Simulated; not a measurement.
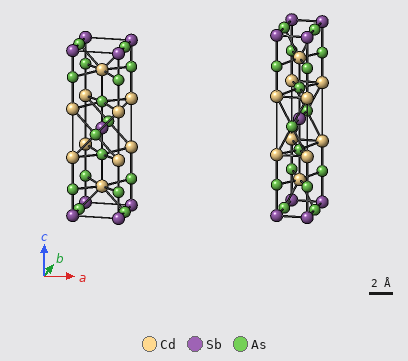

Two geometries of a crystal of Cd2SbAs3 (built on the Sr2PdO3-71 type type), drawn at one scale. One is the start of a relaxation, the other its converged end. Style: ball-and-stick. Shown: the conventional cell (2 times the calculation's cell), slightly off an axis. Lengths and directions refer to the drawn axes.

The calculation used DFT, PBEsol, plane waves, PAW. Set-up: plane-wave cutoff 420 eV; k-point mesh 6 × 6 × 6; occupations fermi dirac; smearing width 0.03 eV; no spin polarisation; cell and atoms relaxed; force threshold 0.01 eV/Å; at most 120 steps.

> Which geometry has the lower energy?

The right one is the relaxed one. The largest moves relative to the cell, 0.25 Å, are those of Cd atoms. Largest moves by element: Cd 0.25 Å, As 0.19 Å. Sb stays in place. The drawn cell changes as follows: a 4.227 → 2.814 Å (−33.4 %), b 4.783 → 5.614 Å (+17.4 %), c 15.297 → 16.709 Å (+9.2 %); the volume changes by −14.6 %. Near-neighbour distances that change, for instance: Sb–Sb 4.227 → 2.814 Å, As–As 4.227 → 2.814 Å, Cd–Cd 4.227 → 2.814 Å, As–Sb 2.391 → 2.807 Å. Among the angles between lasting bonds that change: Cd–As–Cd 93.6° → 125.1°, Cd–As–Cd 96.8° → 126.5°. The space group stays Immm (No. 71). The energy falls by 3.410 eV per cell of the calculation in 13 accepted moves (16 points after the start). The largest force component goes from 2.1 to 0.0015 eV/Å. The pressure goes from 3.56 to 0.00 GPa. The line search rejected the trial step at point 10 of the run. The SCF was repeated twice at an unchanged geometry on a basis and grid sized afresh for the cell, which shifted the energy by 27.4 meV per cell of the calculation at most.

Cost: the PBEsol relaxation behind this (6 atoms in its input) took 1.7 min (wall time) on 2 threads of Intel Xeon 6975P-C (Granite Rapids), with a peak memory of 0.71 GiB. Launch command: `dft run input.yaml --threads 2 --pin off --max-ram 2211MiB --backend cpu --events-out ev --progress --plain --runs-dir out`. The host was shared, so the time is rough. The program was a development build.
